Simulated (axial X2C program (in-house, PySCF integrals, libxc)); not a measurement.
**Relativistic diatomic calculation, with input and output: HgSr⁻**

System: HgSr⁻, single determinant with M_S = 1/2 and |Λ| = 0 (not the lowest found).
Method: PBE0, spin-free X2C-1e, Hg dyall-av2z, Sr dyall-av2z (cores contracted) (axial X2C program (in-house, PySCF integrals, libxc)).

### Input
```
{"zs": [80, 38], "q": -1, "bas": ["dyall-av2z", "dyall-av2z"], "levels": ["PBE0", "HF", "TPSSh", "PBEsol"], "cc": false, "r0": 3.18, "npts": 10, "nst": 2, "ntry": 6}
```

The line is the task of a batch: nuclear charges, charge, bases, the levels to run, a first guess of the distance and further settings. This report covers PBE0 without spin-orbit coupling. The log is that of the reference distance 3.364 Å, started from orbitals converged before.

Hardware: 1 thread of Arm Neoverse N1, 98 GiB of memory available, shared host.

Launched within a batch (the task file carries these settings):
```bash
python <driver script> task.json out
```

### Output
```
spin-free X2C-1e  PBE0
basis functions 222  fitting functions 1306  grid points 5808
iter        total energy     max residual
   1     -22804.754971215     1.03e-05
   2     -22804.754971274     1.39e-05
   3     -22804.754971291     5.46e-06
   4     -22804.754971324     4.86e-06
   5     -22804.754971362     1.11e-06
   6     -22804.754971364     7.44e-07
   7     -22804.754971365     3.61e-07
converged
one-electron -32258.08258093  Coulomb 9458.84811207  exact exchange -119.09747761  xc functional -364.63310849  nuclear repulsion 478.21008359
```

### The points of the curve

```
R (Å)    E (hartree)  dipole (D; origin at the first atom, positive when the second is positive)  highest filled (eV)  lowest empty (eV)
3.263  −22804.753198                                                                       −7.70                 0.62               1.23
3.364  −22804.754971                                                                       −9.12                 0.62               1.25
3.482  −22804.756382                                                                      −10.62                 0.62               1.27
3.599  −22804.757278                                                                      −11.96                 0.62               1.29
3.751  −22804.757928                                                                      −13.45                 0.62               1.30
```

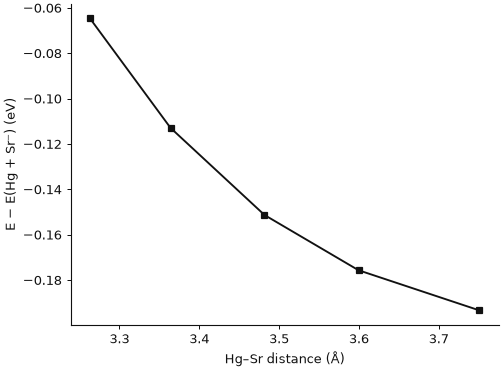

Fig. 1: Energy at 5 bond lengths, for one set of occupations held fixed; the line joins the points. The lowest point is at 3.75 Å, the end of the range, so no minimum is bracketed. The lowest point lies 0.19 eV below Hg + Sr⁻.

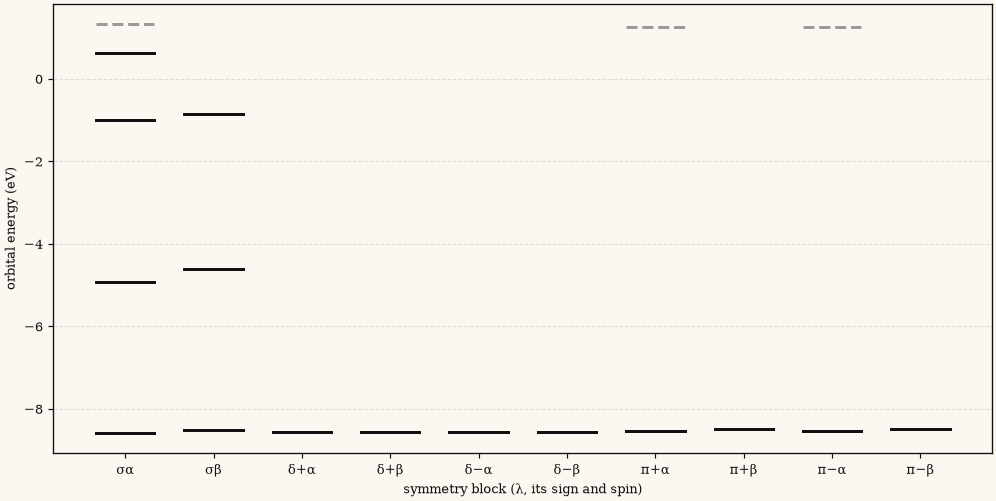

Fig. 2: Orbital energies near the frontier at 3.36 Å, filled (solid) and empty (dashed); a label such as π−α means λ = −1 and α spin. The highest filled orbital (σα; 39 % Hg p, 32 % Sr s) lies at 0.62 eV, the lowest empty one (π+α; 79 % Sr p, 20 % Hg p) at 1.25 eV. A filled level above zero is held only by the finite basis .

### Results in brief

- outcome: converged; a filled level lies above zero
- largest ⟨S²⟩ along the curve: 0.78
- wall time: 9.9 s

### Remarks

The highest filled level (PBE0, up to 0.62 eV) lies above zero. That is common for anions, where the functional's self-interaction leaves the outer electrons unbound; only the finite basis holds them, so such levels depend on it. Caveats: 5 of the 10 points asked for were kept.
